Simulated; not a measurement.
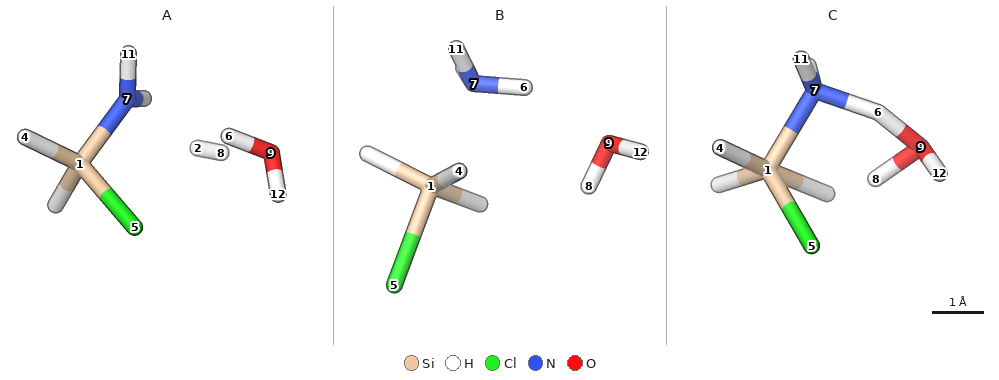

Three geometries of SiNH$_{8}$OCl: a saddle point and the two minima that it joins, in shuffled order. Style: stick. Shown face on. Sticks join atoms that are closer than about 1.2 times the sum of their covalent radii (a little more with hydrogen).

Stationary points at PBE0-D4/def2-TZVP, single-point energies with CCSD(T)/CBS, CCSD(T), r2SCAN-D4, RPA@PBE, PBE-D4, SPW92 (LDA) (def2-TZVPP where no basis is named). The energies are electronic, without zero-point or thermal terms, and both ends are the minima reached downhill from the saddle, with any fragments still in contact. CCSD(T)/CBS stands for a frozen-core estimate: MP2 correlation extrapolated from def2-TZVPP and def2-QZVPP, CCSD(T) minus MP2 from the smaller set.

> Which frame is the transition state, what reaction does it lead through, and what barrier is to be expected?

Frame C is the saddle point. Counted by bonded pieces, B holds H₂O + NH₃ + SiH₃Cl and A holds H₂ + H₂O + SiH₄NCl. From B over the saddle to A, bonds form: N–Si (2.24 → 1.84 → 1.70 Å), H–H (2.26 → 1.05 → 0.75 Å), H–O (2.02 → 1.17 → 0.97 Å). Bonds break: H–Si (1.49 → 1.76 → 4.26 Å), H–N (1.02 → 1.34 → 2.17 Å), H–O (0.96 → 1.19 → 2.53 Å). The saddle has one imaginary mode, 1469i cm⁻¹. With CCSD(T)/CBS the barrier is 177.8 kJ/mol from B and 194.0 kJ/mol from A, and A lies 16.2 kJ/mol below B.

```
      level  barrier from B (kJ/mol)  barrier from A (kJ/mol)  A less B (kJ/mol)
CCSD(T)/CBS                    177.8                    194.0              −16.2
    CCSD(T)                    179.8                    191.1              −11.3
  r2SCAN-D4                    140.7                    153.3              −12.7
    RPA@PBE                    180.4                    190.3              −10.0
     PBE-D4                    131.1                    138.0               −6.9
SPW92 (LDA)                     85.4                     78.5                6.9
```

Against CCSD(T)/CBS, CCSD(T) comes closest on the barrier from B (+2.0 kJ/mol) and SPW92 (LDA) misses most (−92.3 kJ/mol).

Time and hardware: 18 of the runs behind this (inputs of 12 atoms) took 0.95 s to 2.1 min of wall time each (median 3.6 s), on 4 threads of Arm Neoverse V2. Of these: PBE-D4/def2-TZVPP (3 runs), 1.4 to 1.7 s each; r2SCAN-D4/def2-TZVPP (3 runs), 2.9 to 3.4 s each; PBE0-D4/def2-TZVP vibrational analysis (3 runs), 1.7 to 2 min each; CCSD(T)/def2-TZVPP (3 runs), 2 to 2.1 min each. Launch command: `dft run in.yaml --threads 4 --pin off --events-out ev --progress --plain --max-ram 9574MiB`. This isn't a like-for-like benchmark. The hosts were shared, and the program was a development build.
